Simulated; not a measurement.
**Te2Mo sheet: levels of theory**

Aim: for Te2Mo sheet, compare levels of theory; the runs are relaxing the atoms and single point.

Program: an electronic-structure code. Level of theory: DFT PBE+D3(BJ), scalar-relativistic, plane waves, PAW, and further levels as typed in the inputs. These are calculated values, not measurements.

### 1 The structure to begin with

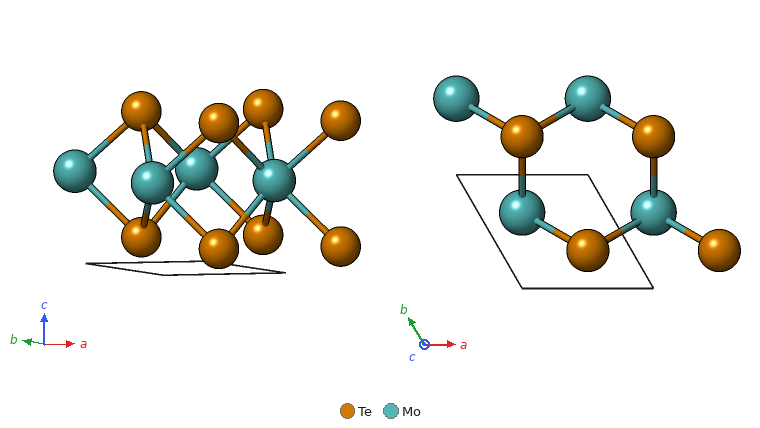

Start, viewed from the side (left, normal up) and from above (right); tellurium orange, molybdenum teal. 2×2×1 cells are drawn.

Coordinates:

```
Te Mo
1.0
     3.52000    0.00000    0.00000
    -1.76000    3.04841    0.00000
     0.00000    0.00000   21.62000
Te Mo
2 1
Direct
  0.66667 0.33333 0.41628
  0.66667 0.33333 0.58372
  0.33333 0.66667 0.50000
```

### 2 Relaxing the atoms: Te2Mo sheet, no spin

Input file input.yaml:

```yaml
crystal:
  lattice:
    - [3.52, 0.0, 0.0]
    - [-1.76, 3.0484094213, 0.0]
    - [0.0, 0.0, 21.62]
  atoms:
    - { symbol: Te, position: [0.6666666667, 0.3333333333, 0.4162812211] }
    - { symbol: Mo, position: [0.3333333333, 0.6666666667, 0.5] }
    - { symbol: Te, position: [0.6666666667, 0.3333333333, 0.5837187789] }
  periodic: [true, true, false]
scf:
  occupations: { method: gaussian, width: 0.02 }
  n_extra_bands: 6
output:
  forces: true
  stress: false
  write_density: true
  write_potential: true
  elf: true
  volumetric_format: npy
kpoints:
  mp_grid: { grid: [12, 12, 1] }
hamiltonian:
  xc: pbe
  dispersion: d3bj
relax:
  f_tol: 0.005
  max_steps: 100
```

On the command line:

```bash
> dft run input.yaml --threads 4 --pin off --max-ram 12288MiB --backend cpu --events-out ev --progress --plain --runs-dir out
```

Standard output, shortened:

```text
Warning: crystal.periodic: the lattice vector that does not repeat stood 0.000° off the slab's normal, 21.620 Å along it as the deck builds it. The run solves the slab on a vector along the normal, 31.040 Å long, with every atom where it was (on the deck's vector they left 18.00 Å outside [...]
Warning: RAYON_NUM_THREADS=4 ignored (pool sized by the plan → 4); use --threads N
[...]
scf.n_extra_bands = 6 over 23 filled bands (N_el = 46.0): the run solves 29 bands
[...]
Pseudopotentials: kind: paw
Pseudopotential: Te, paw, valence charge 16, recommended cutoff 420 eV (normal), Te.paw
Pseudopotential: Mo, paw, valence charge 14, recommended cutoff 420 eV (normal), Mo.paw
Functional definition: PBE
[...]
Crystal: 3 atoms, lattice volume = 333.072 Å³
Basis set: ecut = 420 eV, 6445 PW (Γ), exchange–correlation on 48×48×432 points (8 copies of the dense FFT grid, shifted against one another)
Bands: 29, of which v1, the nominal top of the filled ones, is band 23 counted from 1 (22 counted from 0)
Symmetry: 12 space group operations
Space group: P-6m2 (ITA 187), of the structure as read, at distance tolerance 6.9e-5 Å
k-points: 19 of 144 (time reversal used)
[...]
SCF iter   1: F=—  HF=-18917.907587 eV  |F-HF|=—  |Δ(HF+E_count)|=         —  Δρ=2.31e-3  dr2=6.53e-3  ethr=1.77e-3  ⟨swp⟩=18.6  Hψ=4477  notcnv=0
[...]
relax step   1: F+E_penalty+E_count = -18917.91343647 eV  Δ(F+E_penalty+E_count) = +0.000e0 eV  max|allowed force component| = 1.196e-2 eV/Å  Δτ_max = 0.0000 Å  (6 SCF iters, dr2 threshold 6.25e-7 eV, accepted)
[...]
relax step   4: F+E_penalty+E_count = -18917.91336936 eV  Δ(F+E_penalty+E_count) = +6.715e-5 eV  max|allowed force component| = 3.252e-2 eV/Å  Δτ_max = 0.0033 Å  (5 SCF iters, rejected (line search))
[...]
relax step   5: F+E_penalty+E_count = -18917.91344708 eV  Δ(F+E_penalty+E_count) = -1.057e-5 eV  max|allowed force component| = 4.502e-5 eV/Å  Δτ_max = 0.0009 Å  (5 SCF iters, accepted)
NSCF: frozen V_eff on 19 k-points
[...]
SCF converged after 5 iterations
Free energy (F): -18917.913447 eV
[...]
E sigma→0 (E₀):  -18917.913447 eV
Fermi energy:    -4.269921 eV
[...]
--- Forces (eV/Å), atoms counted from 1 ---
  atom   1  Te     0.00000000     0.00000000     0.00004502
  atom   2  Mo     0.00000000    -0.00000000     0.00000000
  atom   3  Te     0.00000000     0.00000000    -0.00004502
[...]
--- Band table (eV; the first three rows and the last of 19) ---
[...]
  ° read free of the cell's end (the report's vacuum.weakly_bound_levels)
--- Relaxed structure (5 steps of the walk, 3 accepted, 0 SCFs on fresh bases) ---
  F+E_penalty+E_count = -18917.91344708 eV   max|allowed force component| = 4.502e-5 eV/Å
  cell:  # Å, volume = 333.0717 Å³
    - [3.5199999999877463, 0.0, 0.0]
    - [-1.7599999999938731, 3.048409421310612, 0.0]
    - [0.0, 0.0, 31.039999999272002]
  atoms:
    - { symbol: Te, position: [0.6666666666666667, 0.3333333333333334, 0.28992006968132933] }
    - { symbol: Mo, position: [0.3333333333333333, 0.6666666666666666, 0.3482603092865186] }
    - { symbol: Te, position: [0.6666666666666667, 0.3333333333333334, 0.4066005488917077] }
```

Wall time 19 s (4 threads of Intel Xeon Platinum 8259CL at 2.50GHz (Skylake/Cascade Lake), shared host); peak memory 0.76 GiB.

The steps of the relaxation:

| step | energy from step 1 (eV/cell) | largest force component (eV/Å) |
| --- | --- | --- |
| 1 | 0.0000 | 0.0120 |
| 2 | 0.0001 | 0.0323 |
| 3 | 0.0000 | 0.0120 |
| 4 | 0.0001 | 0.0325 |
| 5 | 0.0000 | 0.0000 |

Step 1 is the start. Steps 2, 4 were tried and not accepted.

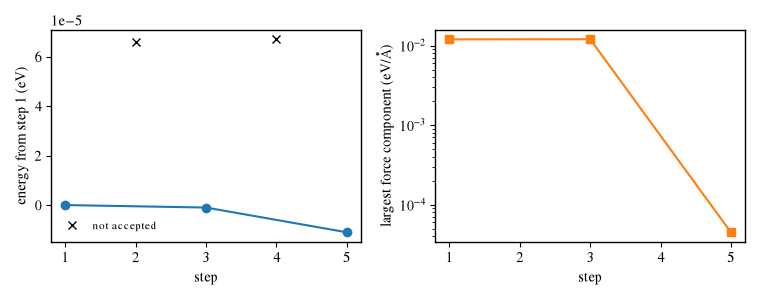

Energy and largest force along the relaxation.

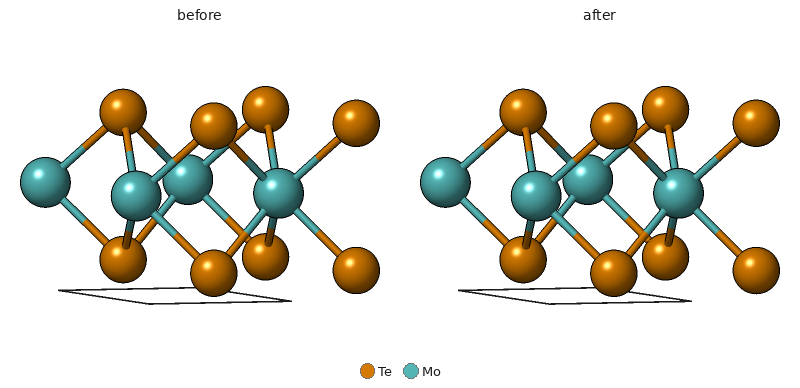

The structure before (left) and after (right) the relaxation, drawn at the same scale. The change is too small to see at this scale.

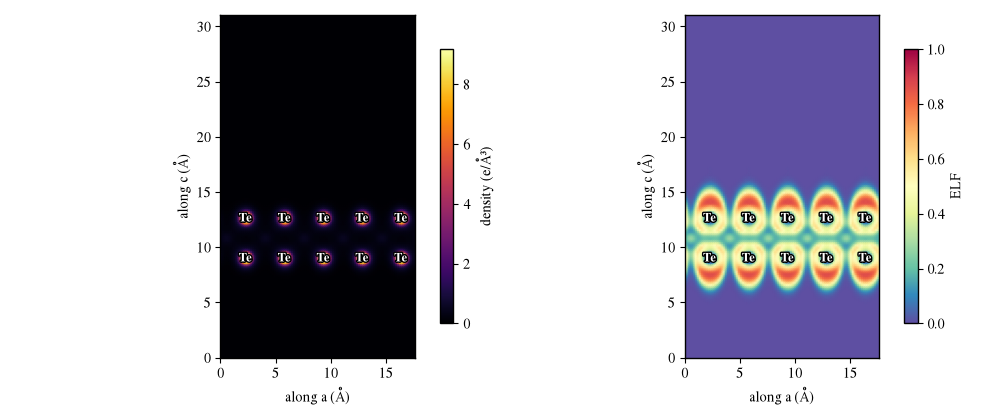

Density (left) and ELF (right) in a lattice plane of the grid's cell (edges 3.52 and 31.04 Å, at 0.333 of the third edge), which holds Te. Only atoms in the plane are labelled; the density scale stops at 9.17 e/Å³. Both are smooth fields of the valence electrons: close to the nuclei they are not physical.

The highest ELF values outside the cores: 0.87 beside Te, off the lines to its neighbours, 1.5 Å from Te; 0.65 on the Te–Mo line, 1.2 Å from Te.

### 3 Single point: PBE

It takes the final geometry of step 2.

Input file input.yaml:

```yaml
crystal:
  lattice:
    - [3.52, 0.0, 0.0]
    - [-1.76, 3.0484094213, 0.0]
    - [0.0, 0.0, 31.0399999993]
  atoms:
    - { symbol: Te, position: [0.6666666667, 0.3333333333, 0.2899200697] }
    - { symbol: Mo, position: [0.3333333333, 0.6666666667, 0.3482603093] }
    - { symbol: Te, position: [0.6666666667, 0.3333333333, 0.4066005489] }
  periodic: [true, true, false]
scf:
  occupations: { method: gaussian, width: 0.01 }
  n_extra_bands: 8
output:
  eigenvalues: true
  eigenstates:
    kpoints:
      - [0.0, 0.0, 0.0]
      - [0.016667, 0.016667, 0.0]
      - [0.033333, 0.033333, 0.0]
      - [0.05, 0.05, 0.0]
      - [0.066667, 0.066667, 0.0]
      - [0.1, 0.1, 0.0]
      - [0.133333, 0.133333, 0.0]
      - [0.166667, 0.166667, 0.0]
      - [0.2, 0.2, 0.0]
      - [0.233333, 0.233333, 0.0]
      - [0.25, 0.25, 0.0]
      - [0.266667, 0.266667, 0.0]
      - [0.283333, 0.283333, 0.0]
      - [0.3, 0.3, 0.0]
      - [0.316667, 0.316667, 0.0]
      - [0.333333, 0.333333, 0.0]
      - [0.35, 0.35, 0.0]
      - [0.366667, 0.366667, 0.0]
      - [0.383333, 0.383333, 0.0]
      - [0.4, 0.4, 0.0]
      - [0.025, 0.0, 0.0]
      - [0.05, 0.0, 0.0]
      - [0.075, 0.0, 0.0]
      - [0.1, 0.0, 0.0]
      - [0.5, 0.0, 0.0]
    top_band: c8
    e_range: [-2.5, 2.5]
kpoints:
  mp_grid: { grid: [12, 12, 1] }
hamiltonian:
  xc: pbe
```

On the command line:

```bash
> dft run input.yaml --threads 4 --pin off --max-ram 12288MiB --backend cpu --events-out ev --progress --plain --runs-dir out
```

Standard output, shortened:

```text
[...]
NSCF: frozen V_eff on 25 k-points
SCF converged after 7 iterations
Free energy (F): -18916.721185 eV
[...]
E sigma→0 (E₀):  -18916.721185 eV
Fermi energy:    -4.270048 eV
[...]
--- Band table (eV; the first three rows and the last of 19) ---
[...]
  ° read free of the cell's end (the report's vacuum.weakly_bound_levels)
```

Wall time 13 s (4 threads of Intel Xeon Platinum 8259CL at 2.50GHz (Skylake/Cascade Lake), shared host); peak memory 0.7 GiB.

### 4 Single point: PBE with spin-orbit coupling

It takes the final geometry of step 2.

Changes to input.yaml since step 3:

```diff
@@ -48 +48,5 @@
   xc: pbe
+  pseudopotentials: { kind: paw_fr }
+magnetization:
+  noncollinear: true
+  spin_orbit: true
```

On the command line:

```bash
> dft run input.yaml --threads 4 --pin off --max-ram 12288MiB --backend cpu --events-out ev --progress --plain --runs-dir out
```

Standard output, shortened:

```text
Warning: RAYON_NUM_THREADS=4 ignored (pool sized by the plan → 4); use --threads N
scf.n_extra_bands = 8 over 46 filled bands (N_el = 46.0): the run solves 54 bands
[...]
Pseudopotentials: kind: paw_fr
Pseudopotential: Te, paw_fr, valence charge 16, recommended cutoff 420 eV (normal), Te.paw#standard-fr
Pseudopotential: Mo, paw_fr, valence charge 14, recommended cutoff 420 eV (normal), Mo.paw#standard-fr
[... 1 set-up line as earlier in the session ...]
[...]
non-collinear run that drives no moment, with spin-orbit: no starting moment large enough to seed its density (crystal.atoms[].spin), no starting occupations that ask for one, no magnetisation constraint and no magnetic field, so the semilocal B_xc is pinned to zero
Crystal: 3 atoms, lattice volume = 333.072 Å³
Basis set: ecut = 420 eV, 6445 PW (Γ)
Bands: 54, of which v1, the nominal top of the filled ones, is band 46 counted from 1 (45 counted from 0)
[...]
spin=Noncollinear: Resta preconditioning applied to the charge; magnetization (m_x, m_y, m_z) channels mix plain (no charge-response kernel on spin).
[...]
SCF iter   9: F=-18923.311704 eV  HF=-18923.311704 eV  |F-HF|=5.76e-9  |Δ(HF+E_count)|=   6.58e-8  Δρ=1.03e-6  dr2=6.74e-9  dr2_m=0.00e0 (ungated)  ethr=2.17e-10  |M|=0.00e0 ∫|m|=0.00e0 μB  |m|>n=0.0e0 m-floor=0.0e0 τ_xc=0.0e0  ⟨swp⟩=16.7  Hψ=4617  notcnv=0
[...]
NSCF: frozen V_eff on 25 k-points
SCF converged after 9 iterations
Magnetization: |M| = 0.0000 μB,  M = (+0.0000, +0.0000, +0.0000) μB
Absolute magnetization: 0.0000 μB (∫|m|)
  site 0: m = (+0.0000, +0.0000, +0.0000) μB, |m| = 0.0000 μB  (R = 1.12 Å)
  site 1: m = (+0.0000, +0.0000, +0.0000) μB, |m| = 0.0000 μB  (R = 1.12 Å)
  site 2: m = (+0.0000, +0.0000, +0.0000) μB, |m| = 0.0000 μB  (R = 1.12 Å)
Free energy (F): -18923.311704 eV
[...]
E sigma→0 (E₀):  -18923.311704 eV
Fermi energy:    -4.206323 eV
[...]
--- Band table (eV; the first three rows and the last of 19) ---
[...]
  ° read free of the cell's end (the report's vacuum.weakly_bound_levels)
```

Run time: 61 s. Hardware: 4 threads of Intel Xeon Platinum 8259CL at 2.50GHz (Skylake/Cascade Lake), shared host; peak memory 1.9 GiB.

### 5 Single point: LDA with spin-orbit coupling

It takes the final geometry of step 2.

Changes to input.yaml since step 4:

```diff
@@ -44,2 +44,6 @@
     e_range: [-2.5, 2.5]
+  write_density: true
+  write_potential: true
+  elf: true
+  volumetric_format: npy
 kpoints:
@@ -47,3 +51,3 @@
 hamiltonian:
-  xc: pbe
+  xc: lda
   pseudopotentials: { kind: paw_fr }
```

On the command line:

```bash
> dft run input.yaml --threads 4 --pin off --max-ram 12288MiB --backend cpu --events-out ev --progress --plain --runs-dir out
```

Standard output, shortened:

```text
[...]
NSCF: frozen V_eff on 25 k-points
WARN: The output density's exchange-correlation potential varies sharply where the density is thin. Do not read a vacuum level from v_tot or v_xc, or from such a field of the output density. On a cell that repeats whose density bears no net charge and no dipole along the vacuum's axis use [...]
SCF converged after 10 iterations
Magnetization: |M| = 0.0000 μB,  M = (+0.0000, +0.0000, +0.0000) μB
Absolute magnetization: 0.0000 μB (∫|m|)
  site 0: m = (+0.0000, +0.0000, +0.0000) μB, |m| = 0.0000 μB  (R = 1.12 Å)
  site 1: m = (+0.0000, +0.0000, +0.0000) μB, |m| = 0.0000 μB  (R = 1.12 Å)
  site 2: m = (+0.0000, +0.0000, +0.0000) μB, |m| = 0.0000 μB  (R = 1.12 Å)
Free energy (F): -18504.265634 eV
[...]
E sigma→0 (E₀):  -18504.265634 eV
Fermi energy:    -4.481959 eV
[...]
--- Band table (eV; the first three rows and the last of 19) ---
[...]
```

Wall time 67 s (4 threads of Intel Xeon Platinum 8259CL at 2.50GHz (Skylake/Cascade Lake), shared host); peak memory 1.9 GiB.

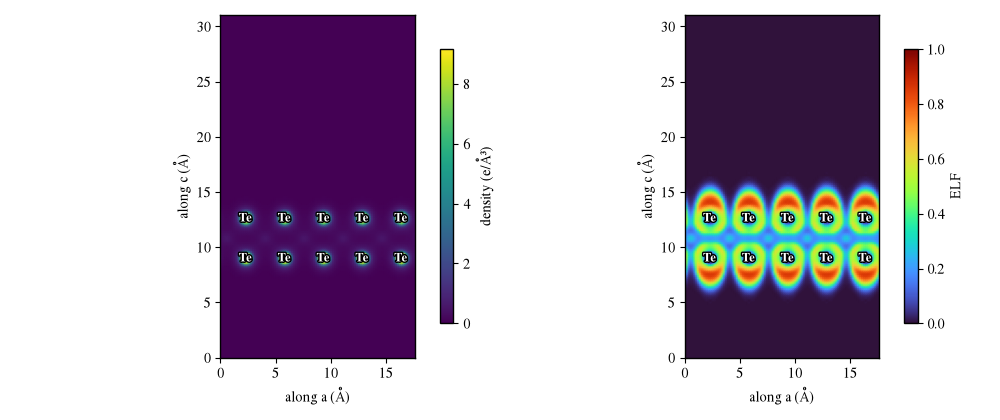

Density (left) and ELF (right) in a lattice plane of the grid's cell (edges 3.52 and 31.04 Å, at 0.333 of the third edge), which holds Te. Only atoms in the plane are labelled; the density scale stops at 9.16 e/Å³. Both are smooth fields of the valence electrons: close to the nuclei they are not physical.

Maxima of ELF outside the ion cores: 0.86 beside Te, off the lines to its neighbours, 1.5 Å from Te; 0.64 on the Te–Mo line, 1.2 Å from Te.

### 6 Single point: r2SCAN with spin-orbit coupling

It takes the final geometry of step 2.

Changes to input.yaml since step 5:

```diff
@@ -44,6 +44,2 @@
     e_range: [-2.5, 2.5]
-  write_density: true
-  write_potential: true
-  elf: true
-  volumetric_format: npy
 kpoints:
@@ -51,3 +47,3 @@
 hamiltonian:
-  xc: lda
+  xc: r2scan
   pseudopotentials: { kind: paw_fr }
```

On the command line:

```bash
> dft run input.yaml --threads 4 --pin off --max-ram 12288MiB --backend cpu --events-out ev --progress --plain --runs-dir out
```

Standard output, shortened:

```text
Warning: RAYON_NUM_THREADS=4 ignored (pool sized by the plan → 4); use --threads N
scf.n_extra_bands = 8 over 46 filled bands (N_el = 46.0): the run solves 54 bands
[...]
[... 1 set-up line as earlier in the session ...]
Pseudopotential: Te, paw_fr, valence charge 16, recommended cutoff 500 eV (meta_gga), Te.paw#standard-fr
Pseudopotential: Mo, paw_fr, valence charge 14, recommended cutoff 500 eV (meta_gga), Mo.paw#standard-fr
Functional definition: r2SCAN
[...]
non-collinear run that drives no moment, with spin-orbit: no starting moment large enough to seed its density (crystal.atoms[].spin), no starting occupations that ask for one, no magnetisation constraint and no magnetic field, so the semilocal B_xc is pinned to zero
Crystal: 3 atoms, lattice volume = 333.072 Å³
Basis set: ecut = 500 eV, 8453 PW (Γ), exchange–correlation on 108×108×960 points (64 copies of the dense FFT grid, shifted against one another)
[...]
spin=Noncollinear: Resta preconditioning applied to the charge; magnetization (m_x, m_y, m_z) channels mix plain (no charge-response kernel on spin).
[...]
SCF iter  10: F=-18929.550676 eV  HF=-18929.550676 eV  |F-HF|=3.82e-9  |Δ(HF+E_count)|=   2.80e-8  Δρ=9.00e-7  dr2=6.77e-9  dr2_τ=2.84e-11  dr2_m=0.00e0 (ungated)  ethr=2.17e-10  |M|=0.00e0 ∫|m|=0.00e0 μB  |m|>n=0.0e0 m-floor=0.0e0 τ_xc=0.0e0  ⟨swp⟩=16.1  Hψ=4133  notcnv=0
[...]
NSCF: frozen V_eff on 25 k-points
SCF converged after 10 iterations
Magnetization: |M| = 0.0000 μB,  M = (+0.0000, +0.0000, +0.0000) μB
Absolute magnetization: 0.0000 μB (∫|m|)
  site 0: m = (+0.0000, +0.0000, +0.0000) μB, |m| = 0.0000 μB  (R = 1.12 Å)
  site 1: m = (+0.0000, +0.0000, +0.0000) μB, |m| = 0.0000 μB  (R = 1.12 Å)
  site 2: m = (+0.0000, +0.0000, +0.0000) μB, |m| = 0.0000 μB  (R = 1.12 Å)
Free energy (F): -18929.550676 eV
[...]
E sigma→0 (E₀):  -18929.550676 eV
Fermi energy:    -4.310110 eV
[...]
--- Band table (eV; the first three rows and the last of 19) ---
[...]
  the weakly bound empty levels are not read free of the cell's end (spinor_tau)
```

Run time: 1.9 min. Hardware: 4 threads of Intel Xeon Platinum 8259CL at 2.50GHz (Skylake/Cascade Lake), shared host; peak memory 2.9 GiB.

### 7 Single point: HSE06, no spin, mesh 6×6×1

It takes the final geometry of step 2.

Changes to input.yaml since step 6:

```diff
@@ -45,8 +45,4 @@
 kpoints:
-  mp_grid: { grid: [12, 12, 1] }
+  mp_grid: { grid: [6, 6, 1] }
 hamiltonian:
-  xc: r2scan
-  pseudopotentials: { kind: paw_fr }
-magnetization:
-  noncollinear: true
-  spin_orbit: true
+  xc: hse06
```

On the command line:

```bash
> dft run input.yaml --threads 4 --pin off --max-ram 12288MiB --backend cpu --events-out ev --progress --plain --runs-dir out
```

Standard output, shortened:

```text
Warning: RAYON_NUM_THREADS=4 ignored (pool sized by the plan → 4); use --threads N
scf.n_extra_bands = 8 over 23 filled bands (N_el = 46.0): the run solves 31 bands
[...]
[... 3 set-up lines as earlier in the session ...]
Functional definition: HSE06
[...]
Crystal: 3 atoms, lattice volume = 333.072 Å³
Basis set: ecut = 420 eV, 6445 PW (Γ)
Bands: 31, of which v1, the nominal top of the filled ones, is band 23 counted from 1 (22 counted from 0)
[... 2 set-up lines as earlier in the session ...]
k-points: 7 of 36 (time reversal used)
[...]
SCF iter   1: F=—  HF=-18916.712799 eV  |F-HF|=—  |Δ(HF+E_count)|=         —  Δρ=2.35e-3  dr2=6.82e-3  ethr=1.77e-3  ⟨swp⟩=15.4  Hψ=1115  notcnv=0
[...]
SCF 2 stopped early in 8 iterations: F = -18927.560046 eV  dr2 = 4.64e-6
hybrid outer 1: dexx = +8.019e-3 eV, tail = 1.14e-4 eV
[...]
Frozen-core exchange: fock
[...]
SCF iter   4: F=-18927.560175 eV  HF=-18927.560175 eV  |F-HF|=2.19e-8  |Δ(HF+E_count)|=   7.47e-8  Δρ=2.82e-6  dr2=3.10e-8  ethr=5.08e-10  ⟨swp⟩=4.1  Hψ=491  notcnv=0  defer=1
[...]
hybrid outer 2: dexx = +6.742e-7 eV, tail = 7.68e-8 eV, Δε = 4.98e-3 eV (about 3.00e-4 eV left of the loop's levels)
NSCF: frozen V_eff on 25 k-points
hybrid SCF converged: 2 outer / 12 inner (+4 warm-up), last move |dexx| = 6.74e-7 eV, tail = 7.68e-8 eV
Stability not checked: this state was not tested for a lower state beside it, because the functional holds exact exchange (a hybrid, or Hartree-Fock), whose exchange loop this test does not read (fock_operator; see scf.lower_state_search)
Free energy (F): -18927.560176 eV
Frozen-core exchange: fock
[...]
E sigma→0 (E₀):  -18927.560176 eV
Fermi energy:    -4.381577 eV
[...]
--- Band table (eV; the first three rows and the last of 7) ---
[...]
  the weakly bound empty levels are not read free of the cell's end (exact_exchange)
```

Wall time 9.1 min (4 threads of Intel Xeon Platinum 8259CL at 2.50GHz (Skylake/Cascade Lake), shared host); peak memory 4.7 GiB.

### 8 Summary of results

| step | level | k mesh | energy (eV) | gap on the mesh (eV) | time |
| --- | --- | --- | --- | --- | --- |
| 2 | PBE+D3(BJ) | 12×12×1 | -18917.913 | 1.15 | 19 s |
| 3 | PBE | 12×12×1 | -18916.721 | 1.15 | 13 s |
| 4 | PBE with spin-orbit coupling | 12×12×1 | -18923.312 | 1.01 | 61 s |
| 5 | LDA with spin-orbit coupling | 12×12×1 | -18504.266 | 1.01 | 67 s |
| 6 | r2SCAN with spin-orbit coupling | 12×12×1 | -18929.551 | 1.09 | 1.9 min |
| 7 | HSE06 | 6×6×1 | -18927.560 | 1.59 | 9.1 min |

Totals of different systems or levels have different zeros; only balanced differences at one level mean anything.

The rows set the runs side by side; convergence of the settings was not tested in this session.
